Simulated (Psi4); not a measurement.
**Si2N2H8: single-point calculation**

The run: single-point calculation of Si2N2H8, SMILES NN([SiH3])[SiH3]. Method and program: PBE/def2-TZVPP, RKS, dispersion D4 (Psi4 1.11).

The geometry was optimised with PBE0/def2-TZVP.

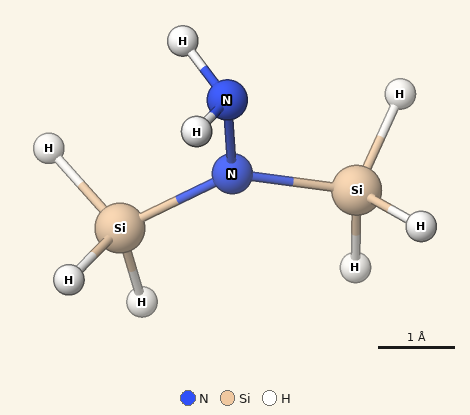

*The structure (ball-and-stick view, seen at a tilt).*

Bond lengths as drawn: H–N 1.01 Å, H–Si 1.48 to 1.49 Å, N–N 1.43 Å and N–Si 1.73 Å.

**The input (calc.py)**
```python
import psi4

psi4.set_memory(5500000000)
psi4.set_num_threads(2)
psi4.core.set_output_file('output.dat', False)

molecule = psi4.geometry("""
0 1
N     -2.18389034     1.72219246    -1.10251724
N     -0.26381900     0.08933302    -0.11539802
Si    -0.30088219    -0.52501505     3.08893310
Si     1.70847871    -0.91260355    -2.52171668
H     -3.91665204     0.98001575    -0.75061433
H     -2.07898031     3.43934501    -0.25550231
H      1.83208759    -2.23474287     3.71063787
H     -2.74884097    -1.70987333     3.82730956
H     -0.08245631     1.87907941     4.54282979
H      2.97791546     1.26290208    -3.76643771
H      0.28163533    -2.33754019    -4.47816904
H      3.63697824    -2.58869424    -1.35146409
units au
symmetry c1
""")

psi4.set_options({
    'basis': 'def2-TZVPP',
    'scf_type': 'df',
    'dft_radial_points': 99,
    'dft_spherical_points': 590,
})

result, w = psi4.energy("pbe-d4", return_wfn=True)
print(f'total energy {result:.8f} hartree = {result * 27.211386:.5f} eV')
```

Launch command:
```bash
python calc.py
```

**What the program printed**
```
=> Loading Basis Set <=

    Name: DEF2-TZVPP
    Role: ORBITAL
    Keyword: BASIS

   => PBE-D4(BJ,EEQ)ATM: Empirical Dispersion <=

        a1 =       0.385750
        a2 =       4.806885
       alp =      16.000000
        s6 =       1.000000
        s8 =       0.959481
        s9 =       1.000000
        ga =       3.000000
        gc =       2.000000
        wf =       6.000000

         ---------------------------------------------------------
                                   SCF
                              RKS Reference
                        2 Threads,   5245 MiB Core
         ---------------------------------------------------------

  ==> Geometry <==

    Molecular point group: c1
    Full point group: C1

    Geometry (in Bohr), charge = 0, multiplicity = 1:

       Center              X                  Y                   Z               Mass
    ------------   -----------------  -----------------  -----------------  -----------------
         N           -2.238286618914     1.897942544112    -1.105827017627    14.003074004430
         N           -0.318215278914     0.265083104112    -0.118707797627    14.003074004430
         SI          -0.355278468914    -0.349264965888     3.085623322373    27.976926534650
         SI           1.654082431086    -0.736853465888    -2.525026457627    27.976926534650
         H           -3.971048318914     1.155765834112    -0.753924107627     1.007825032230
         H           -2.133376588914     3.615095094112    -0.258812087627     1.007825032230
         H            1.777691311086    -2.058992785888     3.707328092373     1.007825032230
         H           -2.803237248914    -1.534123245888     3.823999782373     1.007825032230
         H           -0.136852588914     2.054829494112     4.539520012373     1.007825032230
         H            2.923519181086     1.438652164112    -3.769747487627     1.007825032230
         H            0.227239051086    -2.161790105888    -4.481478817627     1.007825032230
         H            3.582581961086    -2.412944155888    -1.354773867627     1.007825032230

  Running in c1 symmetry.

  Rotational constants: A =      0.22529  B =      0.09711  C =      0.07203 [cm^-1]
  Rotational constants: A =   6753.99361  B =   2911.42322  C =   2159.34193 [MHz]
  Nuclear repulsion =  231.663346387140109

  Charge       = 0
  Multiplicity = 1
  Electrons    = 50
  Nalpha       = 25
  Nbeta        = 25

  ==> Algorithm <==

  SCF Algorithm Type is DF.
  DIIS enabled.
  MOM disabled.
  Fractional occupation disabled.
  Guess Type is SAD.
  Energy threshold   = 1.00e-06
  Density threshold  = 1.00e-06
  Integral threshold = 1.00e-12

  ==> Primary Basis <==

  Basis Set: DEF2-TZVPP
    Blend: DEF2-TZVPP
    Number of shells: 98
    Number of basis functions: 258
    Number of Cartesian functions: 288
    Spherical Harmonics?: true
    Max angular momentum: 3

  ==> DFT Potential <==

   => LibXC <=

    Version 7.1.2

   => Composite Functional: PBE-D4BJEEQATM <=

    PBE GGA Exchange-Correlation Functional

    Deriv               =              1
    GGA                 =           TRUE
    Meta                =          FALSE

    Exchange Hybrid     =          FALSE
    MP2 Hybrid          =          FALSE

   => Exchange Functionals <=

    1.0000     XC_GGA_X_PBE

   => Correlation Functionals <=

    1.0000     XC_GGA_C_PBE

   => LibXC Density Thresholds  <==

    XC_GGA_C_PBE:  1.00E-12
    XC_GGA_X_PBE:  1.00E-15

   => Molecular Quadrature <=

    Radial Scheme          =       TREUTLER
    Pruning Scheme         =           NONE
    Nuclear Scheme         =       TREUTLER

    Blocking Scheme        =         OCTREE
    BS radius alpha        =              1
    Pruning alpha          =              1
    Radial Points          =             99
    Spherical Points       =            590
    Total Points           =         661058
    Total Blocks           =           4579
    Max Points             =            256
    Max Functions          =            254
    Weights Tolerance      =       1.00E-15

   => Loading Basis Set <=

    Name: (DEF2-TZVPP AUX)
    Role: JKFIT
    Keyword: DF_BASIS_SCF

  ==> Integral Setup <==

  DFHelper Memory: AOs need 0.272 GiB; user supplied 0.570 GiB.
  SCF_SUBTYPE=INCORE selected. In-core MEM_DF algorithm will be used.
  Using in-core AOs.

  ==> MemDFJK: Density-Fitted J/K Matrices <==

    J tasked:                   Yes
    K tasked:                    No
    wK tasked:                   No
    Memory [MiB]:               583
    Algorithm:                 Core
    Schwarz Cutoff:           1E-12
    Mask sparsity (%):       6.9497
    Fitting Condition:        1E-10

   => Auxiliary Basis Set <=

  Basis Set: (DEF2-TZVPP AUX)
    Blend: DEF2-UNIVERSAL-JKFIT
    Number of shells: 174
    Number of basis functions: 554
    Number of Cartesian functions: 656
    Spherical Harmonics?: true
    Max angular momentum: 4

  Cached 100.0% of DFT collocation blocks in 3.272 [GiB].

  Minimum eigenvalue in the overlap matrix is 6.1077924194E-04.
  Reciprocal condition number of the overlap matrix is 7.9892422495E-05.
    Using symmetric orthogonalization.

  ==> Pre-Iterations <==

  SCF Guess: Superposition of Atomic Densities via on-the-fly atomic UHF (no occupation information).

   -------------------------
    Irrep   Nso     Nmo
   -------------------------
     A        258     258
   -------------------------
    Total     258     258
   -------------------------

  ==> Iterations <==

                           Total Energy        Delta E     RMS |[F,P]|

   @DF-RKS iter SAD:  -692.47743770474142   -6.92477e+02   0.00000e+00
   @DF-RKS iter   1:  -692.44251834263650    3.49194e-02   4.04843e-03 ADIIS/DIIS
   @DF-RKS iter   2:  -690.08065852166271    2.36186e+00   8.63914e-03 ADIIS/DIIS
   @DF-RKS iter   3:  -692.86848436683579   -2.78783e+00   1.19287e-03 ADIIS/DIIS
   @DF-RKS iter   4:  -692.90792331683326   -3.94389e-02   5.44613e-04 ADIIS/DIIS
   @DF-RKS iter   5:  -692.91379537014109   -5.87205e-03   2.80578e-04 ADIIS/DIIS
   @DF-RKS iter   6:  -692.91578737224745   -1.99200e-03   6.12459e-05 DIIS
   @DF-RKS iter   7:  -692.91591712548029   -1.29753e-04   1.23354e-05 DIIS
   @DF-RKS iter   8:  -692.91592244368110   -5.31820e-06   1.84029e-06 DIIS
   @DF-RKS iter   9:  -692.91592255582873   -1.12148e-07   3.21064e-07 DIIS
  Energy and wave function converged.

  ==> Post-Iterations <==

   Electrons on quadrature grid:
      Ntotal   =   50.0000014994 ; deviation = 1.499e-06

    Orbital Energies [Eh]
    ---------------------

    Doubly Occupied:

       1A    -65.405747     2A    -65.399012     3A    -14.015255
       4A    -13.995095     5A     -5.053336     6A     -5.046129
       7A     -3.463889     8A     -3.462905     9A     -3.462497
      10A     -3.457003    11A     -3.455638    12A     -3.455104
      13A     -0.883159    14A     -0.683006    15A     -0.514115
      16A     -0.476749    17A     -0.465090    18A     -0.407340
      19A     -0.366073    20A     -0.321135    21A     -0.313221
      22A     -0.302882    23A     -0.295947    24A     -0.222622
      25A     -0.218849

    Virtual:

      26A     -0.029815    27A     -0.001353    28A      0.018546
      29A      0.020003    30A      0.023594    31A      0.047921
      32A      0.051360    33A      0.053474    34A      0.059187
      35A      0.068361    36A      0.089047    37A      0.140657
      38A      0.146743    39A      0.153637    40A      0.156296
      41A      0.177365    42A      0.186176    43A      0.205215
      44A      0.214193    45A      0.229335    46A      0.234514
      47A      0.246083    48A      0.278825    49A      0.286462
      50A      0.292378    51A      0.301246    52A      0.322571
      53A      0.345460    54A      0.353969    55A      0.360595
      56A      0.376836    57A      0.410433    58A      0.435023
      59A      0.441072    60A      0.447024    61A      0.460296
      62A      0.513770    63A      0.534347    64A      0.542182
      65A      0.566098    66A      0.570757    67A      0.582240
      68A      0.603712    69A      0.618557    70A      0.628760
      71A      0.642940    72A      0.671836    73A      0.671968
      74A      0.733413    75A      0.743104    76A      0.775220
      77A      0.783389    78A      0.801639    79A      0.821238
      80A      0.823211    81A      0.854228    82A      0.859746
      83A      0.887304    84A      0.903574    85A      0.911037
      86A      0.929990    87A      0.942486    88A      0.948364
      89A      0.950681    90A      0.966956    91A      0.981761
      92A      1.011237    93A      1.069379    94A      1.084884
      95A      1.102542    96A      1.104410    97A      1.133748
      98A      1.143214    99A      1.151292   100A      1.184308
     101A      1.210276   102A      1.233172   103A      1.236079
     104A      1.272134   105A      1.277703   106A      1.279269
     107A      1.288302   108A      1.333686   109A      1.353343
     110A      1.354198   111A      1.364932   112A      1.368124
     113A      1.378717   114A      1.381099   115A      1.382008
     116A      1.412619   117A      1.454727   118A      1.458765
     119A      1.489109   120A      1.493083   121A      1.521435
     122A      1.530147   123A      1.553951   124A      1.584707
     125A      1.589489   126A      1.595970   127A      1.666178
     128A      1.724465   129A      1.746001   130A      1.786893
     131A      1.802998   132A      1.821162   133A      1.934316
     134A      1.960830   135A      2.166671   136A      2.186134
     137A      2.269053   138A      2.271908   139A      2.507690
     140A      2.512535   141A      2.597986   142A      2.638209
     143A      2.685142   144A      2.715325   145A      2.742623
     146A      2.750622   147A      2.769330   148A      2.861503
     149A      2.869820   150A      2.966013   151A      3.073137
     152A      3.083415   153A      3.105472   154A      3.130440
     155A      3.138832   156A      3.143855   157A      3.147750
     158A      3.176940   159A      3.197556   160A      3.241355
     161A      3.247030   162A      3.258144   163A      3.271503
     164A      3.276144   165A      3.305240   166A      3.310637
     167A      3.352477   168A      3.378385   169A      3.388910
     170A      3.395229   171A      3.437941   172A      3.455572
     173A      3.468133   174A      3.475536   175A      3.489558
     176A      3.532832   177A      3.550034   178A      3.563122
     179A      3.576492   180A      3.597827   181A      3.598161
     182A      3.630890   183A      3.638901   184A      3.668974
     185A      3.681424   186A      3.688166   187A      3.703904
     188A      3.705172   189A      3.722604   190A      3.760013
     191A      3.795558   192A      3.798493   193A      3.846825
     194A      3.860704   195A      3.862343   196A      3.900067
     197A      3.923773   198A      3.937715   199A      3.949427
     200A      3.960764   201A      3.996874   202A      4.006063
     203A      4.035808   204A      4.062017   205A      4.070550
     206A      4.079059   207A      4.102076   208A      4.109734
     209A      4.159152   210A      4.191492   211A      4.296333
     212A      4.298651   213A      4.362510   214A      4.388614
     215A      4.398793   216A      4.444827   217A      4.461737
     218A      4.472633   219A      4.497749   220A      4.546416
     221A      4.564460   222A      4.629713   223A      4.647038
     224A      4.680796   225A      4.694039   226A      4.753330
     227A      4.797468   228A      4.989520   229A      4.991157
     230A      5.070138   231A      5.089963   232A      5.184785
     233A      5.268883   234A      5.319911   235A      5.330234
     236A      5.340611   237A      5.346636   238A      5.374825
     239A      5.487326   240A      5.507964   241A      5.552927
     242A      5.602393   243A      5.771590   244A      5.790231
     245A      5.901460   246A      6.306136   247A      6.383821
     248A      6.610498   249A      6.627116   250A      6.647111
     251A      6.689040   252A      6.720929   253A      6.884249
     254A      6.897699   255A     12.133882   256A     12.193553
     257A     31.858078   258A     32.083646

    Final Occupation by Irrep:
              A
    DOCC [    25 ]
    NA   [    25 ]
    NB   [    25 ]

  @DF-RKS Final Energy:  -692.91592255582873

   => Energetics <=

    Nuclear Repulsion Energy =            231.6633463871401091
    One-Electron Energy =               -1417.4936746879423026
    Two-Electron Energy =                 551.1612072246318803
    DFT Exchange-Correlation Energy =     -58.2370102535359564
    Empirical Dispersion Energy =          -0.0097912261225236
    VV10 Nonlocal Energy =                  0.0000000000000000
    Total Energy =                       -692.9159225558287289

Computation Completed

Properties will be evaluated at   0.000000,   0.000000,   0.000000 [a0]

Properties computed using the SCF density matrix

 Multipole Moments:

 ------------------------------------------------------------------------------------
     Multipole            Electronic (a.u.)      Nuclear  (a.u.)        Total (a.u.)
 ------------------------------------------------------------------------------------

 L = 1.  Multiply by 2.5417464519 to convert [e a0] to [Debye]
 Dipole X            :         -0.1276960           -0.2457411           -0.3734370
 Dipole Y            :          0.1805597            0.0320138            0.2125735
 Dipole Z            :         -0.3980200            0.7287239            0.3307039
 Magnitude           :                                                    0.5422249

 ------------------------------------------------------------------------------------

	total time  =         22 seconds =       0.37 minutes
```

**Standard output**
```
total energy -692.91592256 hartree = -18855.20263 eV
```

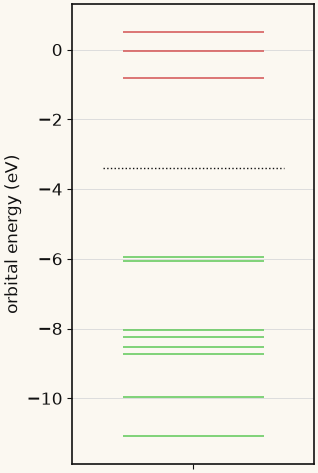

*Orbital energies near the frontier; the dotted line parts filled from empty levels, and levels within 0.02 eV of each other stand side by side.*

Highest filled −5.96 eV, lowest empty −0.81 eV, 5.15 eV apart.

**Summary**

| quantity | value |
| --- | --- |
| outcome | converged |
| total energy | −692.915923 hartree |
| dispersion energy | −0.009791 hartree |
| basis functions | 258 |
| HOMO | −5.96 eV |
| LUMO | −0.81 eV |
| dipole moment | 1.38 D |
| hardware | 2 threads of AMD EPYC (Zen 5), 32 GiB of memory available, shared host |
| wall time | 24 s (CPU time 83 s) |
| peak memory | 3.9 GiB |
